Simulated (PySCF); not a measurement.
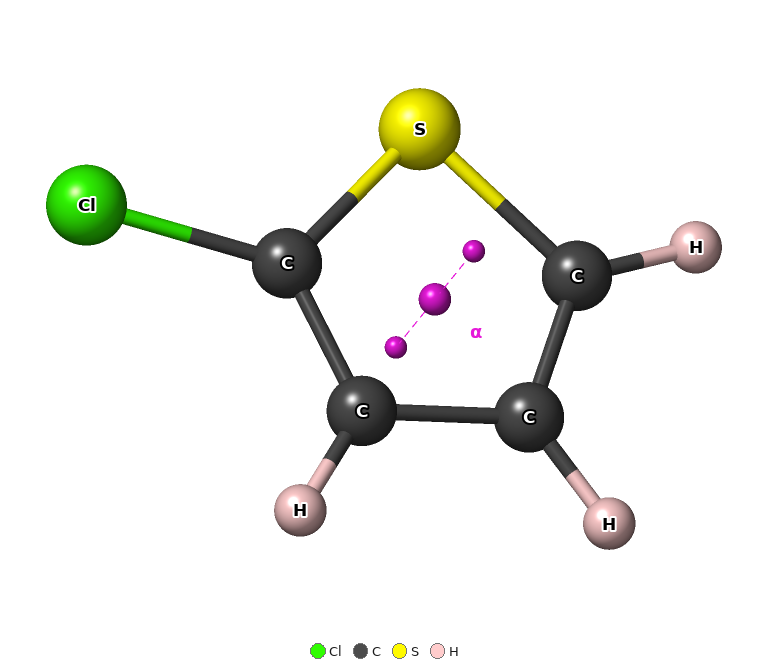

The small points mark where nucleus-independent chemical shifts (NICS) were computed: at the centre of each lettered ring and 1 Å above and below it. The geometry was computed by an optimisation with GFN2-xTB. No frequency run is at hand to confirm it as a minimum. Properties computed with GIAO PBE0/pcSseg-1 NMR shielding, non-relativistic, gas phase (PySCF 2.14.0).

Give NICS(0), NICS(1) and the out-of-plane component NICS(1)zz for each ring (means of the two sides).

```json
{"ring": "α", "members": "C4S", "NICS(0)": "−12.6", "NICS(1)": "−10.6", "NICS(1)zz": "−24.5"}
```

Values in ppm.

What do the values say about the ring currents?

Ring α: diatropic, as in an aromatic ring. NICS is one index among several.

Timing: the PBE0/pcSseg-1 NMR shielding run behind this (9 atoms in its input) took 11 s of wall time on one thread (processor not recorded).
